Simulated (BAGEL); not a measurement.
**triplet AlHOF2: levels of theory compared**

Aim: a comparison of 4 runs (UHF/3-21G, ROHF/6-31G*, ROHF/6-311+G**, UHF/6-311+G**) of triplet AlHOF2. 

The calculation is run with BAGEL 1.2.2.

## Step 1: The molecule

AlHOF2 has 5 atoms, charge 0, and is taken as a triplet. SMILES of the parent species: `[OH][Al]([F])[F]`. The shape is that of a PBE0-D4/def2-TZVP optimisation. That shape belongs to the parent species and isn't relaxed for this state.

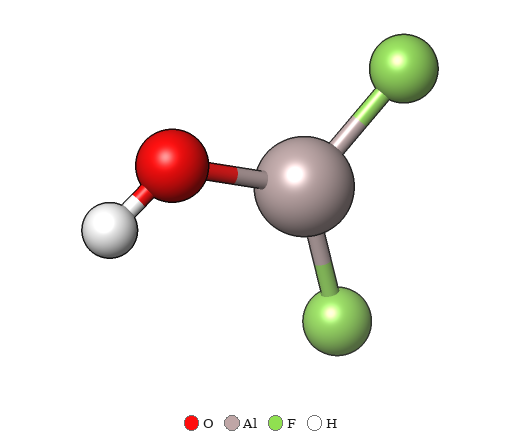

Viewed from a chosen angle; oxygen red, aluminium light grey, fluorine green, hydrogen white.

## Step 2: The energy at UHF/3-21G (density fitting with qzvpp-jkfit) (run 1)

Input file hf.json:

```json
{ "bagel": [

{
  "title": "molecule",
  "basis": "3-21g",
  "df_basis": "qzvpp-jkfit",
  "angstrom": true,
  "geometry": [
    { "atom": "O", "xyz": [       0.004500,       1.227000,       0.002400 ] },
    { "atom": "Al", "xyz": [       0.185700,      -0.435200,       0.092100 ] },
    { "atom": "F", "xyz": [       1.487400,      -1.050600,       0.862600 ] },
    { "atom": "F", "xyz": [      -0.897900,      -1.471800,      -0.566700 ] },
    { "atom": "H", "xyz": [      -0.729900,       1.657100,      -0.431800 ] }
  ]
},

{ "title": "uhf", "nopen": 2 },

{ "title": "print", "file": "orbitals.molden", "orbitals": true }

]}
```

Command:

```bash
$ BAGEL_NUM_THREADS=1 BAGEL hf.json > hf.out
```

What it wrote:

```text
* using 1 threads per process

  ===============================================================
  ===============================================================

  *** Geometry ***

  { "atom" : "O", "xyz" : [      0.008504,      2.318694,      0.004535 ] },
  { "atom" : "Al", "xyz" : [      0.350922,     -0.822409,      0.174044 ] },
  { "atom" : "F", "xyz" : [      2.810779,     -1.985346,      1.630078 ] },
  { "atom" : "F", "xyz" : [     -1.696785,     -2.781299,     -1.070908 ] },
  { "atom" : "H", "xyz" : [     -1.379311,      3.131465,     -0.815984 ] },

  Number of auxiliary basis functions:      377

  Since a DF basis is specified, we compute 2- and 3-index integrals:
    o Being stored without compression. Storage requirement is 0.005 GB

  Number of basis functions:       42
  Number of electrons      :       40

    * METHOD: MOLECULE                             0.08

  *** Open-shell HF ***

  === Nuclear Repulsion ===
   160.4774987673

      * DIIS with orbital gradients will be used.

  === UHF iteration (3-21g) ===
      0       -513.17829726          0.07300110           0.03
      1       -513.33294328          0.04608041           0.03
      2       -513.37814628          0.02645068           0.03
      3       -513.40002896          0.00114954           0.03
      4       -513.40080990          0.00051755           0.03
      5       -513.40097777          0.00025878           0.03
      6       -513.40102719          0.00010001           0.03
      7       -513.40103236          0.00003279           0.03
      8       -513.40103313          0.00001429           0.03
      9       -513.40103327          0.00000615           0.03
     10       -513.40103331          0.00000195           0.03
     11       -513.40103332          0.00000095           0.03
     12       -513.40103332          0.00000053           0.03
     13       -513.40103332          0.00000024           0.03
     14       -513.40103332          0.00000011           0.03
     15       -513.40103332          0.00000007           0.03
     16       -513.40103332          0.00000006           0.03
     17       -513.40103332          0.00000005           0.03
     18       -513.40103332          0.00000005           0.03
     19       -513.40103332          0.00000004           0.03
     20       -513.40103332          0.00000003           0.03
     21       -513.40103332          0.00000001           0.03
     22       -513.40103332          0.00000001           0.03
     23       -513.40103332          0.00000001           0.03
    * SCF iteration converged.

    * S^2 (UHF) is 2.0039

    * Permanent dipole moment:
           (    0.476765,    -1.756815,     0.265642) a.u.

    * METHOD: UHF                                  0.72

    * METHOD: PRINT                                0.00

  ===============================================================
```

Run time: 0.95 s. Hardware: 1 thread of Arm Neoverse V2, shared host.

## Step 3: The energy at ROHF/6-31G(d) (density fitting with qzvpp-jkfit, spherical functions) (run 2)

Input file hf.json:

```json
{ "bagel" : [

{
  "title" : "molecule",
  "basis" : "6-31gs.json",
  "df_basis" : "qzvpp-jkfit",
  "angstrom" : true,
  "geometry" : [
    { "atom" : "O", "xyz" : [    0.004500,    1.227000,    0.002400 ] },
    { "atom" : "Al", "xyz" : [    0.185700,   -0.435200,    0.092100 ] },
    { "atom" : "F", "xyz" : [    1.487400,   -1.050600,    0.862600 ] },
    { "atom" : "F", "xyz" : [   -0.897900,   -1.471800,   -0.566700 ] },
    { "atom" : "H", "xyz" : [   -0.729900,    1.657100,   -0.431800 ] }
  ]
},
{
  "title" : "rohf",
  "nopen" : 2
},
{
  "title" : "print",
  "file" : "orbitals.molden",
  "orbitals" : true
}

]}
```

The basis set 6-31G* is read from a file made from the Basis Set Exchange's data (not shown).

Command:

```bash
$ BAGEL_NUM_THREADS=1 BAGEL hf.json > hf.out
```

What it wrote:

```text
* using 1 threads per process

  ===============================================================
  ===============================================================

  *** Geometry ***

  { "atom" : "O", "xyz" : [      0.008504,      2.318694,      0.004535 ] },
  { "atom" : "Al", "xyz" : [      0.350922,     -0.822409,      0.174044 ] },
  { "atom" : "F", "xyz" : [      2.810779,     -1.985346,      1.630078 ] },
  { "atom" : "F", "xyz" : [     -1.696785,     -2.781299,     -1.070908 ] },
  { "atom" : "H", "xyz" : [     -1.379311,      3.131465,     -0.815984 ] },

  Number of auxiliary basis functions:      377

  Since a DF basis is specified, we compute 2- and 3-index integrals:
    o Being stored without compression. Storage requirement is 0.012 GB

  Number of basis functions:       62
  Number of electrons      :       40

    * METHOD: MOLECULE                             0.10

  *** Open-shell HF ***

  === Nuclear Repulsion ===
   160.4774987673

      * DIIS with orbital gradients will be used.

  === ROHF iteration (6-31gs.json) ===
      0       -515.89279419          0.05791131           0.05
      1       -516.06860710          0.03981860           0.04
      2       -516.13672093          0.02483289           0.04
      3       -516.18152968          0.00101912           0.04
      4       -516.18225148          0.00050142           0.04
      5       -516.18243151          0.00028786           0.04
      6       -516.18253315          0.00011220           0.04
      7       -516.18254872          0.00003616           0.04
      8       -516.18255252          0.00001674           0.04
      9       -516.18255350          0.00000706           0.04
     10       -516.18255372          0.00000193           0.04
     11       -516.18255393          0.00000080           0.04
     12       -516.18255394          0.00000048           0.04
     13       -516.18255395          0.00000026           0.04
     14       -516.18255395          0.00000014           0.04
     15       -516.18255396          0.00000009           0.04
     16       -516.18255396          0.00000007           0.04
     17       -516.18255396          0.00000006           0.04
     18       -516.18255396          0.00000006           0.04
     19       -516.18255396          0.00000005           0.05
     20       -516.18255396          0.00000004           0.04
     21       -516.18255396          0.00000002           0.05
     22       -516.18255396          0.00000002           0.05
     23       -516.18255396          0.00000001           0.04
     24       -516.18255396          0.00000001           0.04
     25       -516.18255396          0.00000001           0.04
    * SCF iteration converged.

    * S^2 (ROHF) is 2.0000

    * Permanent dipole moment:
           (    0.398692,    -1.697369,     0.219819) a.u.

    * METHOD: ROHF                                 1.24

    * METHOD: PRINT                                0.01

  ===============================================================
```

Wall time 1.5 s (1 thread of Arm Neoverse V2, shared host).

## Step 4: The energy at ROHF/6-311+G(d,p) (density fitting with qzvpp-jkfit) (run 3)

Input file input.json:

```json
{ "bagel": [

{
  "title": "molecule",
  "basis": "6-311+gss.json",
  "df_basis": "qzvpp-jkfit",
  "angstrom": true,
  "geometry": [
    { "atom": "O", "xyz": [       0.004500,       1.227000,       0.002400 ] },
    { "atom": "Al", "xyz": [       0.185700,      -0.435200,       0.092100 ] },
    { "atom": "F", "xyz": [       1.487400,      -1.050600,       0.862600 ] },
    { "atom": "F", "xyz": [      -0.897900,      -1.471800,      -0.566700 ] },
    { "atom": "H", "xyz": [      -0.729900,       1.657100,      -0.431800 ] }
  ]
},

{
  "title": "rohf",
  "nopen": 2
},

{
  "title": "print",
  "file": "orbitals.molden",
  "orbitals": true
}

]}
```

The basis set 6-311+G** is read from a file made from the Basis Set Exchange's data (not shown).

Command:

```bash
$ BAGEL_NUM_THREADS=1 BAGEL input.json > input.out
```

What it wrote:

```text
* using 1 threads per process

  ===============================================================
  ===============================================================

  *** Geometry ***

  { "atom" : "O", "xyz" : [      0.008504,      2.318694,      0.004535 ] },
  { "atom" : "Al", "xyz" : [      0.350922,     -0.822409,      0.174044 ] },
  { "atom" : "F", "xyz" : [      2.810779,     -1.985346,      1.630078 ] },
  { "atom" : "F", "xyz" : [     -1.696785,     -2.781299,     -1.070908 ] },
  { "atom" : "H", "xyz" : [     -1.379311,      3.131465,     -0.815984 ] },

  Number of auxiliary basis functions:      377

  Since a DF basis is specified, we compute 2- and 3-index integrals:
    o Being stored without compression. Storage requirement is 0.031 GB

  Number of basis functions:      102
  Number of electrons      :       40

    * METHOD: MOLECULE                             0.12

  *** Open-shell HF ***

  === Nuclear Repulsion ===
   160.4774987673

      * DIIS with orbital gradients will be used.

  === ROHF iteration (6-311+gss.json) ===
      0       -515.84514118          0.07227058           0.09
      1       -516.07204116          0.05877219           0.09
      2       -516.19699633          0.03885363           0.09
      3       -516.30222230          0.00142307           0.09
      4       -516.30332425          0.00077145           0.09
      5       -516.30367262          0.00041767           0.09
      6       -516.30388317          0.00021331           0.09
      7       -516.30394924          0.00007322           0.09
      8       -516.30395736          0.00003552           0.09
      9       -516.30395941          0.00001852           0.09
     10       -516.30396001          0.00000716           0.09
     11       -516.30396045          0.00000222           0.09
     12       -516.30396064          0.00000090           0.09
     13       -516.30396066          0.00000052           0.09
     14       -516.30396067          0.00000023           0.09
     15       -516.30396067          0.00000015           0.09
     16       -516.30396067          0.00000009           0.09
     17       -516.30396067          0.00000006           0.09
     18       -516.30396067          0.00000004           0.09
     19       -516.30396067          0.00000003           0.09
     20       -516.30396067          0.00000003           0.09
     21       -516.30396067          0.00000003           0.08
     22       -516.30396067          0.00000002           0.08
     23       -516.30396067          0.00000001           0.09
     24       -516.30396067          0.00000001           0.09
    * SCF iteration converged.

    * S^2 (ROHF) is 2.0000

    * Permanent dipole moment:
           (    0.210115,    -1.560772,     0.108463) a.u.

    * METHOD: ROHF                                 2.31

    * METHOD: PRINT                                0.02

  ===============================================================
```

Wall time 2.6 s (1 thread of Arm Neoverse V2, shared host); peak memory 0.11 GiB.

## Step 5: The energy at UHF/6-311+G(d,p) (density fitting with qzvpp-jkfit) (run 4)

hf.json, as its differences from that of step 3:

```diff
@@ -4,5 +4,5 @@
   "title" : "molecule",
-  "basis" : "6-31gs.json",
+  "basis" : "6-311+gss.json",
   "df_basis" : "qzvpp-jkfit",
-  "angstrom" : true,
+  "angstrom" : "true",
   "geometry" : [
@@ -16,3 +16,3 @@
 {
-  "title" : "rohf",
+  "title" : "uhf",
   "nopen" : 2
@@ -22,3 +22,3 @@
   "file" : "orbitals.molden",
-  "orbitals" : true
+  "orbitals" : "true"
 }
```

The basis set 6-311+G** is read from a file made from the Basis Set Exchange's data (not shown).

Command:

```bash
$ BAGEL_NUM_THREADS=1 BAGEL hf.json > hf.out
```

What it wrote:

```text
* using 1 threads per process

  ===============================================================
  ===============================================================

  *** Geometry ***

  { "atom" : "O", "xyz" : [      0.008504,      2.318694,      0.004535 ] },
  { "atom" : "Al", "xyz" : [      0.350922,     -0.822409,      0.174044 ] },
  { "atom" : "F", "xyz" : [      2.810779,     -1.985346,      1.630078 ] },
  { "atom" : "F", "xyz" : [     -1.696785,     -2.781299,     -1.070908 ] },
  { "atom" : "H", "xyz" : [     -1.379311,      3.131465,     -0.815984 ] },

  Number of auxiliary basis functions:      377

  Since a DF basis is specified, we compute 2- and 3-index integrals:
    o Being stored without compression. Storage requirement is 0.031 GB

  Number of basis functions:      102
  Number of electrons      :       40

    * METHOD: MOLECULE                             0.12

  *** Open-shell HF ***

  === Nuclear Repulsion ===
   160.4774987673

      * DIIS with orbital gradients will be used.

  === UHF iteration (6-311+gss.json) ===
      0       -515.84514118          0.07227058           0.08
      1       -516.07628146          0.05872570           0.08
      2       -516.20196834          0.03882940           0.08
      3       -516.30680159          0.00140306           0.08
      4       -516.30796863          0.00073895           0.08
      5       -516.30832892          0.00039918           0.09
      6       -516.30853859          0.00020528           0.08
      7       -516.30860922          0.00007517           0.08
      8       -516.30861691          0.00003606           0.08
      9       -516.30861845          0.00001865           0.08
     10       -516.30861903          0.00000716           0.09
     11       -516.30861911          0.00000264           0.09
     12       -516.30861912          0.00000128           0.09
     13       -516.30861913          0.00000065           0.09
     14       -516.30861913          0.00000033           0.09
     15       -516.30861913          0.00000020           0.09
     16       -516.30861913          0.00000011           0.09
     17       -516.30861913          0.00000007           0.09
     18       -516.30861913          0.00000004           0.09
     19       -516.30861913          0.00000003           0.09
     20       -516.30861913          0.00000003           0.09
     21       -516.30861913          0.00000003           0.09
     22       -516.30861913          0.00000002           0.09
     23       -516.30861913          0.00000001           0.09
     24       -516.30861913          0.00000001           0.09
    * SCF iteration converged.

    * S^2 (UHF) is 2.0059

    * Permanent dipole moment:
           (    0.214215,    -1.584414,     0.110654) a.u.

    * METHOD: UHF                                  2.29

    * METHOD: PRINT                                0.02

  ===============================================================
```

Run time: 2.6 s. Hardware: 1 thread of Arm Neoverse V2, shared host; peak memory 0.11 GiB.

## Step 6: All runs side by side

```
run                                                                level  energy (Eh)  dipole moment (D)   ⟨S²⟩  wall time
  1                         UHF/3-21G (density fitting with qzvpp-jkfit)  -513.401033               4.68  2.004     0.95 s
  2  ROHF/6-31G* (density fitting with qzvpp-jkfit, spherical functions)  -516.182554               4.47  2.000      1.5 s
  3                    ROHF/6-311+G** (density fitting with qzvpp-jkfit)  -516.303961               4.01  2.000      2.6 s
  4                     UHF/6-311+G** (density fitting with qzvpp-jkfit)  -516.308619               4.07  2.006      2.6 s
```

## Step 7: Summary of results

| quantity | value |
| --- | --- |
| run 4: total energy | -516.30862 Eh |
| run 4: dipole moment | 4.07 D |
| run 4: ⟨S²⟩ | 2.006 |

**Reading.** The dipole moment (its size) runs from 4.01 D (ROHF/6-311+G**) to 4.68 D (UHF/3-21G). The two ends differ in method and basis. All runs together took 7.7 s, the longest 2.6 s.
